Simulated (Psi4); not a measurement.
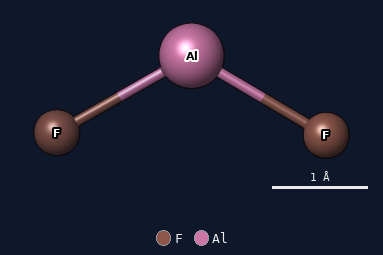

Figure 1. The structure as given in the input (ball-and-stick view, seen on its broad side). Sticks mark near contacts. Bond lengths as drawn: Al–F 1.65 Å.

Energy and gradient calculation, with input and output: AlF₂

The run: energy and gradient calculation of AlF₂, multiplicity 2. Method and program: B3LYP/6-31G*, UKS (Psi4 1.11).

The geometry comes from this level: PBE0-D4/def2-TZVP.

### The input (alf2_ase.py)
```python
import numpy as np
from ase.calculators.psi4 import Psi4
from ase.io import read

a = read('alf2.xyz')
calc = Psi4(atoms=a, method='b3lyp', basis='6-31G*', memory='1600MB', num_threads=1, charge=0, multiplicity=2, label='alf2', reference='uks')
calc.psi4.set_options({'puream': False, 'e_convergence': 1e-09, 'd_convergence': 1e-08, 'scf_type': 'pk', 'dft_radial_points': 99, 'dft_spherical_points': 590, 'maxiter': 200})
a.calc = calc

forces = a.get_forces()
print(f'energy: {a.get_potential_energy():.6f} eV')
print('forces / eV A^-1')
print(np.round(forces, 5))
```

### File alf2.xyz
```
3
AlF2
F      0.533000    -1.361200     0.136400
Al     0.388700     0.275400     0.245200
F     -0.932500     1.021000    -0.394800
```

Run as:
```bash
python alf2_ase.py
```

### Log
```
gradient() will perform analytic gradient computation.

   => Loading Basis Set <=

    Name: 6-31G*
    Role: ORBITAL
    Keyword: BASIS

         ---------------------------------------------------------
                                   SCF
                              UKS Reference
                        1 Threads,   1525 MiB Core
         ---------------------------------------------------------

  ==> Geometry <==

    Molecular point group: c1
    Full point group: C1

    Geometry (in Angstrom), charge = 0, multiplicity = 2:

       Center              X                  Y                   Z               Mass
    ------------   -----------------  -----------------  -----------------  -----------------
         F            0.488402650382    -1.376088944268     0.110134543807    18.998403162730
         AL           0.344102650382     0.260511055732     0.218934543807    26.981538530000
         F           -0.977097349618     1.006111055732    -0.421065456193    18.998403162730

  Running in c1 symmetry.

  Rotational constants: A =      1.55996  B =      0.21896  C =      0.19201 [cm^-1]
  Rotational constants: A =  46766.27906  B =   6564.33868  C =   5756.34987 [MHz]
  Nuclear repulsion =   90.260752901983054

  Charge       = 0
  Multiplicity = 2
  Electrons    = 31
  Nalpha       = 16
  Nbeta        = 15

  ==> Algorithm <==

  SCF Algorithm Type is PK.
  DIIS enabled.
  MOM disabled.
  Fractional occupation disabled.
  Guess Type is SAD.
  Energy threshold   = 1.00e-09
  Density threshold  = 1.00e-08
  Integral threshold = 1.00e-12

  ==> Primary Basis <==

  Basis Set: 6-31G*
    Blend: 6-31G*
    Number of shells: 20
    Number of basis functions: 49
    Number of Cartesian functions: 49
    Spherical Harmonics?: false
    Max angular momentum: 2

  ==> DFT Potential <==

   => LibXC <=

    Version 7.1.2

   => Composite Functional: B3LYP <=

    B3LYP Hyb-GGA Exchange-Correlation Functional

    Deriv               =              1
    GGA                 =           TRUE
    Meta                =          FALSE

    Exchange Hybrid     =           TRUE
    MP2 Hybrid          =          FALSE

   => Exchange Functionals <=

    0.0800   Slater exchange
    0.7200         Becke 88

   => Exact (HF) Exchange <=

    0.2000               HF

   => Correlation Functionals <=

    0.1900   Vosko, Wilk & Nusair (VWN5_RPA)
    0.8100   Lee, Yang & Parr

   => LibXC Density Thresholds  <==

    XC_HYB_GGA_XC_B3LYP:  1.00E-15

   => Molecular Quadrature <=

    Radial Scheme          =       TREUTLER
    Pruning Scheme         =           NONE
    Nuclear Scheme         =       TREUTLER

    Blocking Scheme        =         OCTREE
    BS radius alpha        =              1
    Pruning alpha          =              1
    Radial Points          =             99
    Spherical Points       =            590
    Total Points           =         168951
    Total Blocks           =           1319
    Max Points             =            256
    Max Functions          =             48
    Weights Tolerance      =       1.00E-15

  ==> Integral Setup <==

  Using in-core PK algorithm.
   Calculation information:
      Number of atoms:                   3
      Number of AO shells:              20
      Number of primitives:             57
      Number of atomic orbitals:        49
      Number of basis functions:        49

      Integral cutoff                 1.00e-12
      Number of threads:                 1

  Performing in-core PK
  Using 1501850 doubles for integral storage.
  We computed 20599 shell quartets total.
  Whereas there are 22155 unique shell quartets.

  ==> DiskJK: Disk-Based J/K Matrices <==

    J tasked:                  Yes
    K tasked:                  Yes
    wK tasked:                  No
    Memory [MiB]:              939
    Schwarz Cutoff:          1E-12

  Cached 100.0% of DFT collocation blocks in 0.200 [GiB].

  Minimum eigenvalue in the overlap matrix is 6.3475726444E-03.
  Reciprocal condition number of the overlap matrix is 1.2765976432E-03.
    Using symmetric orthogonalization.

  ==> Pre-Iterations <==

  SCF Guess: Superposition of Atomic Densities via on-the-fly atomic UHF (no occupation information).

   -------------------------
    Irrep   Nso     Nmo
   -------------------------
     A         49      49
   -------------------------
    Total      49      49
   -------------------------

  ==> Iterations <==

                        Total Energy        Delta E     RMS |[F,P]|

   @UKS iter SAD:  -441.53030082831879   -4.41530e+02   0.00000e+00
   @UKS iter   1:  -442.07151065035725   -5.41210e-01   1.31939e-02 DIIS/ADIIS
   @UKS iter   2:  -441.68699642843973    3.84514e-01   2.55188e-02 DIIS/ADIIS
   @UKS iter   3:  -442.21209538924529   -5.25099e-01   1.18617e-03 DIIS/ADIIS
   @UKS iter   4:  -442.21311290009345   -1.01751e-03   2.07695e-04 DIIS/ADIIS
   @UKS iter   5:  -442.21316251284122   -4.96127e-05   2.38201e-05 DIIS
   @UKS iter   6:  -442.21316359225949   -1.07942e-06   6.72172e-06 DIIS
   @UKS iter   7:  -442.21316365603457   -6.37751e-08   1.09058e-06 DIIS
   @UKS iter   8:  -442.21316365752642   -1.49186e-09   8.10038e-07 DIIS
   @UKS iter   9:  -442.21316365804569   -5.19265e-10   2.11751e-07 DIIS
   @UKS iter  10:  -442.21316365809361   -4.79190e-11   2.73830e-08 DIIS
   @UKS iter  11:  -442.21316365809486   -1.25056e-12   4.27099e-09 DIIS
  Energy and wave function converged.

  ==> Post-Iterations <==

   Electrons on quadrature grid:
      Nalpha   =   16.0000034058 ; deviation = 3.406e-06
      Nbeta    =   15.0000034302 ; deviation = 3.430e-06
      Ntotal   =   31.0000068360 ; deviation = 6.836e-06

   @Spin Contamination Metric:   8.803042268E-04
   @S^2 Expected:                7.500000000E-01
   @S^2 Observed:                7.508803042E-01
   @S   Expected:                5.000000000E-01
   @S   Observed:                5.000000000E-01

    Orbital Energies [Eh]
    ---------------------

    Alpha Occupied:

       1A    -56.092040     2A    -24.669890     3A    -24.669884
       4A     -4.180060     5A     -2.735052     6A     -2.732512
       7A     -2.730301     8A     -1.149510     9A     -1.141627
      10A     -0.478902    11A     -0.442203    12A     -0.415224
      13A     -0.413233    14A     -0.396571    15A     -0.391976
      16A     -0.240731

    Alpha Virtual:

      17A     -0.045917    18A      0.030479    19A      0.035955
      20A      0.125620    21A      0.173172    22A      0.253243
      23A      0.274093    24A      0.458561    25A      0.480172
      26A      0.508886    27A      0.677212    28A      0.812822
      29A      1.211876    30A      1.216373    31A      1.257514
      32A      1.274075    33A      1.301968    34A      1.324244
      35A      1.618293    36A      1.661140    37A      1.834588
      38A      1.837520    39A      1.846272    40A      1.847516
      41A      1.890065    42A      1.993991    43A      1.995732
      44A      2.044837    45A      2.220074    46A      2.540149
      47A      2.637956    48A      4.026920    49A      4.184364

    Beta Occupied:

       1A    -56.089083     2A    -24.667447     3A    -24.667441
       4A     -4.175380     5A     -2.731874     6A     -2.727616
       7A     -2.726455     8A     -1.143611     9A     -1.135692
      10A     -0.468002    11A     -0.430812    12A     -0.410883
      13A     -0.409217    14A     -0.395281    15A     -0.389005

    Beta Virtual:

      16A     -0.131678    17A     -0.019689    18A      0.040701
      19A      0.048273    20A      0.150810    21A      0.188704
      22A      0.266966    23A      0.299062    24A      0.495014
      25A      0.512646    26A      0.523880    27A      0.699471
      28A      0.826317    29A      1.215352    30A      1.223567
      31A      1.260215    32A      1.275835    33A      1.303853
      34A      1.329051    35A      1.622857    36A      1.664646
      37A      1.834744    38A      1.837649    39A      1.847923
      40A      1.849847    41A      1.895703    42A      1.996354
      43A      2.008374    44A      2.050627    45A      2.225478
      46A      2.549935    47A      2.645678    48A      4.030229
      49A      4.187113

    Final Occupation by Irrep:
              A
    DOCC [    15 ]
    SOCC [     1 ]
    NA   [    16 ]
    NB   [    15 ]

  @UKS Final Energy:  -442.21316365809486

   => Energetics <=

    Nuclear Repulsion Energy =             90.2607529019830537
    One-Electron Energy =                -796.5772887995248084
    Two-Electron Energy =                 296.1540671552322124
    DFT Exchange-Correlation Energy =     -32.0506949157853782
    Empirical Dispersion Energy =           0.0000000000000000
    VV10 Nonlocal Energy =                  0.0000000000000000
    Total Energy =                       -442.2131636580948566

  UHF NO Occupations:
  HONO-2 :   14  A 1.9998468
  HONO-1 :   15  A 1.9997747
  HONO-0 :   16  A 1.0000000
  LUNO+0 :   17  A 0.0002253
  LUNO+1 :   18  A 0.0001532
  LUNO+2 :   19  A 0.0000443
  LUNO+3 :   20  A 0.0000084

Computation Completed

Properties will be evaluated at   0.000000,   0.000000,   0.000000 [a0]

Properties computed using the SCF density matrix

 Multipole Moments:

 ------------------------------------------------------------------------------------
     Multipole            Electronic (a.u.)      Nuclear  (a.u.)        Total (a.u.)
 ------------------------------------------------------------------------------------

 L = 1.  Multiply by 2.5417464519 to convert [e a0] to [Debye]
 Dipole X            :          0.3366121            0.1418847            0.4784969
 Dipole Y            :          0.2548506            0.1074172            0.3622677
 Dipole Z            :          0.2141699            0.0902738            0.3044437
 Magnitude           :                                                    0.6729659

 ------------------------------------------------------------------------------------

	total time  =         13 seconds =       0.22 minutes

         ------------------------------------------------------------
                                   SCF GRAD
         ------------------------------------------------------------

  ==> Geometry <==

    Molecular point group: c1
    Full point group: C1

    Geometry (in Angstrom), charge = 0, multiplicity = 2:

       Center              X                  Y                   Z               Mass
    ------------   -----------------  -----------------  -----------------  -----------------
         F            0.488402650382    -1.376088944268     0.110134543807    18.998403162730
         AL           0.344102650382     0.260511055732     0.218934543807    26.981538530000
         F           -0.977097349618     1.006111055732    -0.421065456193    18.998403162730

  Nuclear repulsion =   90.260752901983054

  ==> Basis Set <==

  Basis Set: 6-31G*
    Blend: 6-31G*
    Number of shells: 20
    Number of basis functions: 49
    Number of Cartesian functions: 49
    Spherical Harmonics?: false
    Max angular momentum: 2

  ==> DirectJKGrad: Integral-Direct SCF Gradients <==

    Gradient:                    1
    J tasked:                  Yes
    K tasked:                  Yes
    wK tasked:                  No
    Integrals threads:           1
    Schwarz Cutoff:          1E-12

  ==> DFT Potential <==

   => LibXC <=

    Version 7.1.2

   => Composite Functional: B3LYP <=

    B3LYP Hyb-GGA Exchange-Correlation Functional

    Deriv               =              1
    GGA                 =           TRUE
    Meta                =          FALSE

    Exchange Hybrid     =           TRUE
    MP2 Hybrid          =          FALSE

   => Exchange Functionals <=

    0.0800   Slater exchange
    0.7200         Becke 88

   => Exact (HF) Exchange <=

    0.2000               HF

   => Correlation Functionals <=

    0.1900   Vosko, Wilk & Nusair (VWN5_RPA)
    0.8100   Lee, Yang & Parr

   => LibXC Density Thresholds  <==

    XC_HYB_GGA_XC_B3LYP:  1.00E-15

   => Molecular Quadrature <=

    Radial Scheme          =       TREUTLER
    Pruning Scheme         =           NONE
    Nuclear Scheme         =       TREUTLER

    Blocking Scheme        =         OCTREE
    BS radius alpha        =              1
    Pruning alpha          =              1
    Radial Points          =             99
    Spherical Points       =            590
    Total Points           =         168951
    Total Blocks           =           1319
    Max Points             =            256
    Max Functions          =             48
    Weights Tolerance      =       1.00E-15

  -Total Gradient:
     Atom            X                  Y                   Z
    ------   -----------------  -----------------  -----------------
       1       -0.000479216630     0.005797889218     0.000403008388
       2       -0.004176461718    -0.003155903279    -0.002656576627
       3        0.004696729513    -0.002610905827     0.002279687107

	total time  =          4 seconds =       0.07 minutes
```

### Standard output
```
energy: -12033.233101 eV
forces / eV A^-1
[[ 0.02464 -0.29814 -0.02072]
 [ 0.21476  0.16228  0.13661]
 [-0.24152  0.13426 -0.11723]]
```

### Summary

| quantity | value |
| --- | --- |
| outcome | converged |
| total energy | −442.213164 hartree |
| basis functions | 49 |
| largest force | 0.302 eV/Å |
| ⟨S²⟩ | 0.751 |
| dipole moment | 1.71 D |
| hardware | 1 thread of Intel Xeon @ 2.50GHz (Skylake/Cascade Lake), 12 GiB of memory available, shared host |
| wall time | 20 s |
| peak memory | 0.44 GiB |
